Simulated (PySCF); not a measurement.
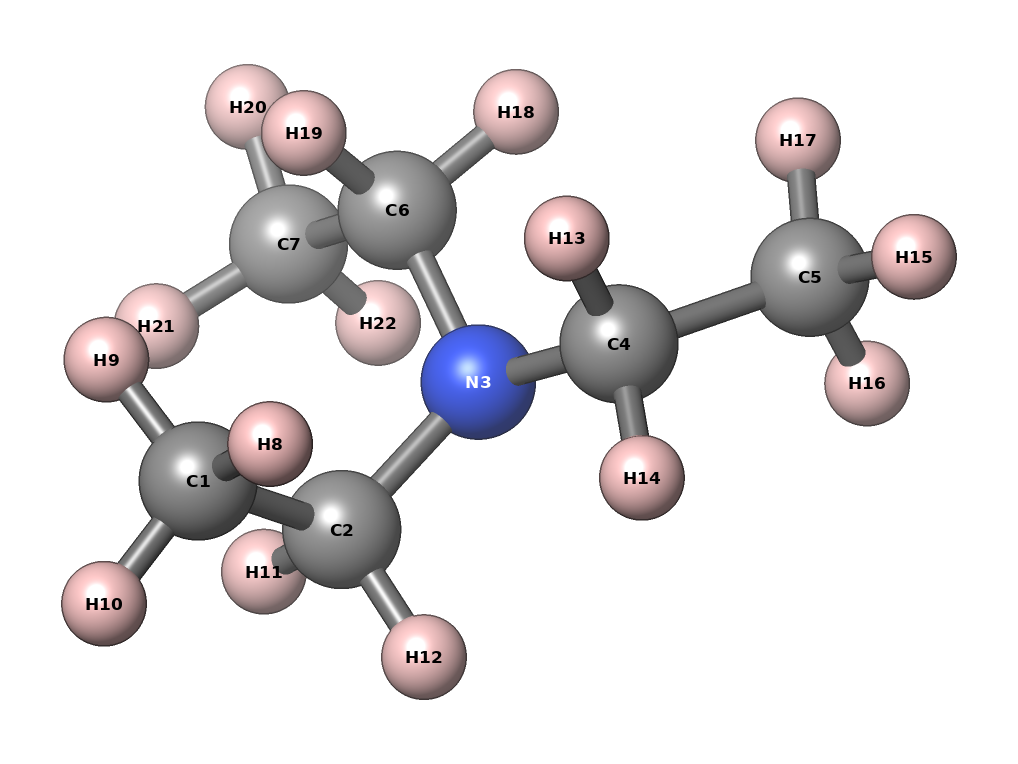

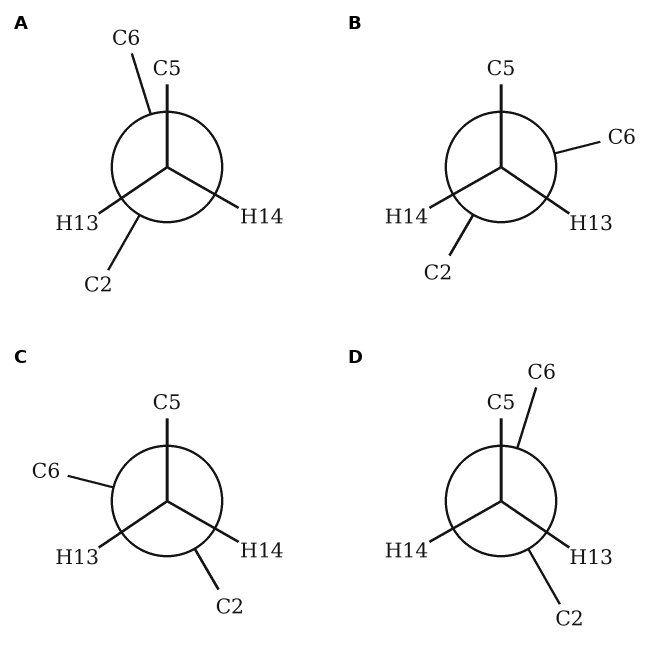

Depth is shown by fading: the farther an atom, the more it takes the colour of the background. Bonds that would overlap in a projection are set slightly apart. Computed geometry: PBE0-D3(BJ)/def2-SVP optimisation. No frequency run is at hand to confirm it as a minimum.

Which Newman projection shows the view along C4–N3, with C4 in front?

Answer. C. The torsion angle C5–C4–N3–C2 is 150°, anticlinal.

Time and hardware: the PBE0-D3(BJ)/def2-SVP geometry optimisation behind this (22 atoms in its input) took 3.5 min of wall time on one thread (processor not recorded).
